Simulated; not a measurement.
## Run report: B, field-gradient calculation

The run: field-gradient calculation of B (1 atom in the cell). Method and program: DFT, PBE, all-electron PAW with datasets made for the crystal, scalar-relativistic, no spin polarisation.

Its volume is 1.04 times that of the source entry. It belongs to a series of runs on one base structure; here: volume scaled by 1.04, crystal datasets. Figures and captions count atoms from 1; the log counts them from 0 in places.

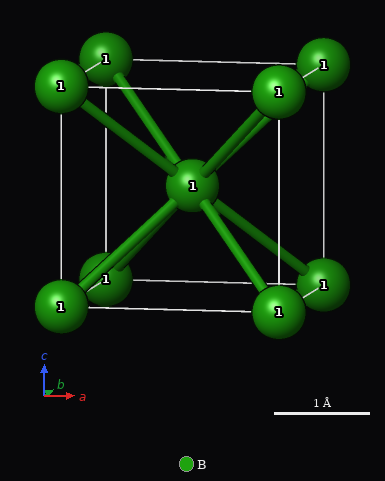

The structure (ball-and-stick view of the cell 2 times as large as that of the calculation, set on its symmetry axes, seen slightly off an axis; atoms are numbered from 1 in the order of the input).

## Results in brief

| quantity | value |
| --- | --- |
| outcome | converged |
| space group (tolerance 0.01 Å) | Im-3m (229) |
| electrons in bands (core shells apart) | 3 |
| free energy | −674.4726 eV |
| Fermi energy | 13.475 eV |
| pressure | −8.24 GPa |
| field gradient V_zz (10²¹ V/m²) | zero at all sites |
| largest force (length of the vector) | under 0.001 eV/Å |
| hardware | 1 thread of AMD EPYC (Zen 3), 192 GiB of memory available, shared host |
| wall time | 3 s |
| peak memory | 0.31 GiB |

## Remarks

The cell is under a tension of 8.2 GPa at this level, so it is not at its equilibrium volume.

## The input
```yaml
crystal:
  lattice:
    - [-1.1689838176, 1.1689838176, 1.1689838176]
    - [1.1689838176, -1.1689838176, 1.1689838176]
    - [1.1689838176, 1.1689838176, -1.1689838176]
  atoms:
    - { symbol: B, position: [0.0, 0.0, 0.0] }
kpoints:
  mp_grid: { grid: [18, 18, 18] }
scf:
  occupations: { method: fermi_dirac, width: 0.08 }
hamiltonian:
  xc: pbe
  pseudopotentials: { kind: all_electron, datasets: crystal }
output:
  forces: true
  stress: true
  eigenvalues: true
  efg: { contact_densities: true }
```

Run as:
```bash
dft run input.yaml --threads 1 --pin off --max-ram 2048MiB --backend cpu --events-out ev --progress --plain --runs-dir out
```

## The program's output
```
hamiltonian.pseudopotentials.datasets: crystal makes datasets for this crystal and solves the spheres of its atoms anew in each pass: cutoff 300.0 eV, the density's 1200.0 eV; recipe 8ddde1cee7b3.33, for an error of 0.50 meV an atom under PBE, 0.5 meV for the cell; an energy difference from a run of another recipe may be off by several times the error for the cell, under r2SCAN by more, where some 0.1 meV an atom stays at smaller errors; B in spheres of 1.011 Å, 3 of its electrons in bands
Engine: dft, x86_64-unknown-linux-gnu
Pseudopotentials: kind: all_electron
Pseudopotential: B, paw, valence charge 3, recommended cutoff 300 eV (normal), crystal/all_electron/pbe/scalar/gaussian/B, Koelling and Harmon's equation, gaussian nucleus
Functional definition: PBE
  parameter kappa = 0.804
  parameter beta = 0.06672455060314922
  exchange = pbe_x(kappa = kappa, mu = beta*pi^2/3)
  correlation = pbe_c(beta = beta)
Crystal: 1 atoms, lattice volume = 6.390 Å³
Basis set: ecut = 300 eV, 79 PW (Γ), exchange–correlation on 24×24×24 points (8 copies of the dense FFT grid, shifted against one another)
Bands: 6, of which v1, the nominal top of the filled ones, is band 2 counted from 1 (1 counted from 0)
Symmetry: 48 space group operations
Space group: Im-3m (ITA 229), of the structure as read, at distance tolerance 1.9e-5 Å
k-points: 195 of 5832
Non-local potential: B, projectors of the file, l = 0: 1, l = 1: 1
PAW form: soft (Blöchl's): semilocal exchange-correlation on the pseudo side does not see the compensation charge
PAW one-centre angular grid: B, 110 points (default); XC on its mesh's 1981 points in the sphere
Initial density: superposition of atomic densities (neutral atoms: chi_scale 0, normalization atom)
Initial wavefunctions: pseudopotential atomic-orbital guess
Functional: x = pbe(κ = 0.804, μ = 0.2195149727645171), c = pbe(β = 0.06672455060314922)
iter 1 solved again at ethr=2.49e-4 eV; its pass at ethr=1.00e-1 eV (dr2=7.48e-3 eV) is discarded
SCF iter   1: F=—  HF=-674.355357 eV  |F-HF|=—  |Δ(HF+E_count)|=         —  Δρ=2.59e-2  dr2=7.79e-3  ethr=2.49e-4  ⟨swp⟩=3.0  Hψ=7422  notcnv=0
preconditioner: auto → none  [metal: Δε(μ)=0.094 eV  Ē_g=23.313 eV  σ=0.080 eV  W_gap=0.28  n_scr=0 (ndim 8)  ℏωp=25.4 eV  f_vac=0.000  D(μ)=0.28/eV (n_scr^D=0)]
SCF iter   2: F=—  HF=-674.431583 eV  |F-HF|=—  |Δ(HF+E_count)|=   7.62e-2  Δρ=1.45e-2  dr2=2.45e-3  ethr=2.49e-4  ⟨swp⟩=2.3  Hψ=2353  notcnv=0
iter 3 solved again at ethr=5.15e-7 eV; its pass at ethr=8.17e-5 eV (dr2=1.54e-5 eV) is discarded
SCF iter   3: F=—  HF=-674.472250 eV  |F-HF|=—  |Δ(HF+E_count)|=   4.07e-2  Δρ=1.04e-3  dr2=1.29e-5  ethr=5.15e-7  ⟨swp⟩=2.0  Hψ=6288  notcnv=0
eigensolver tolerance schedule: the retry pair's looser diagonalisation over-reported the residual by 0.20 of it (diagonalisation noise at 0.20 of the residual, at the tolerance the schedule requests for it); recorded, not acted on — ethr = c·dr2/N_el stays at c = 1.0e-1
SCF iter   4: F=—  HF=-674.472513 eV  |F-HF|=—  |Δ(HF+E_count)|=   2.63e-4  Δρ=4.63e-4  dr2=2.62e-6  ethr=4.29e-7  ⟨swp⟩=3.0  Hψ=1743  notcnv=0
SCF iter   5: F=-674.472562 eV  HF=-674.472562 eV  |F-HF|=5.42e-10  |Δ(HF+E_count)|=   4.95e-5  Δρ=1.56e-5  dr2=3.32e-9  ethr=8.73e-8  ⟨swp⟩=3.0  Hψ=1814  notcnv=0
SCF 1 converged in 5 iterations: F = -674.472561 eV  dr2 = 3.32e-9
  Residual-converged pass: ⟨swp⟩=2.5  Hψ=1584  notcnv=0  max |occ|·‖R‖ = 3.7e-6 eV (tolerance 3.7e-6 eV)  dr2=3.24e-9  dr2_onsite=1.40e-8  max |Δocc| = 2.3e-9
  greatest PAW one-centre occupation: 0.359 electrons in one spin orbital (limit 2), on the B atom at site 0 (counted from 0), in its partial waves of l = 0
SCF converged after 5 iterations
Free energy (F): -674.472561 eV
Harris-Foulkes:  -674.472561 eV  (|F-HF|=5.42e-10)
Internal energy: -674.467085 eV  (E = F + TS)
E sigma→0 (E₀):  -674.469823 eV
Entropy (-TS):   -0.005476 eV (-5.476 meV/atom)
Past the cutoff: the bands carry plane waves up to 1.75 times it, of which those up to 1.5 times it add -0.000148 eV an atom, each by itself; the spheres take 0.000067 eV an atom off the energy for waves past 1.75 times it
By the cutoff:   a pressure is off by up to 0.006 GPa (1.2 times the spheres' own share and the shells' term, over an atom's volume, and 0.004 GPa: a bound that held against runs at twice the plane waves)
Past the cutoffs: a stress includes 0.0009 GPa for waves and charges beyond them, in addition to the slope of what the spheres take
In the spheres:  the bands' charges fall short by 3.8e-7 e at most (sound up to 1e-3)
Fermi energy:    13.474623 eV
--- Per-component energies (eV) ---
  E_band       = 17.924502
  E_kinetic    = 42.204324
  E_local      = 14.712715  (includes V_loc(G=0)·N_el)
  E_nonlocal   = 1.074602
  E_hartree    = 0.293452
  E_xc         = -28.495633
  E_vxc        = -37.133255  (∫ρ·V_xc dr)
  E_paw        = -639.654328  (= ΣΔE_a)
  E_vpaw       = -39.782154  (= ΣTr[D̂ρ^β])
  E_ewald      = -100.863895
  E_smearing   = -0.005476  (= −TS)
  E_closure    = 36.261678  (closes the sum)
  Σ components = -674.472561   (vs F -674.472561, Δ=0.00e0)
  The terms above E_closure are by the made datasets' own strengths, without shells solved beside the bands.
--- Forces (eV/Å), atoms counted from 1 ---
  atom   1  B      0.00000000    -0.00000000     0.00000000
  max |Σ_I F_I| component: 2.12e-33 eV/Å
--- Stress (GPa, compression-positive) ---
       -8.236979      -0.000000       0.000000
       -0.000000      -8.236979      -0.000000
       -0.000000       0.000000      -8.236979
  P = ⅓ Tr σ = -8.2370 GPa (-82.370 kbar)
--- PAW observables at the nuclei: V_zz in 10²¹ V/m², potentials from the cell's mean, atoms counted from 1 ---
  atom   1  B  V_zz =    +0.000000   η = 0.0000   by run symmetry: forbidden
            electrostatic potential = -326.704851 V   contact ρ = 487.237430 e/Å³
--- Band table (eV; the first three rows and the last of 195) ---
  k-point 0: bands = ["-4.7017", "28.4585", "28.4585", "28.4585"]
  k-point 1: bands = ["-4.5647", "28.0170", "28.1299", "28.3783"]
  k-point 2: bands = ["-4.1540", "26.6780", "27.2760", "28.1438"]
  k-point 194: bands = ["13.8836", "13.8836", "13.8836", "23.6148"]
```
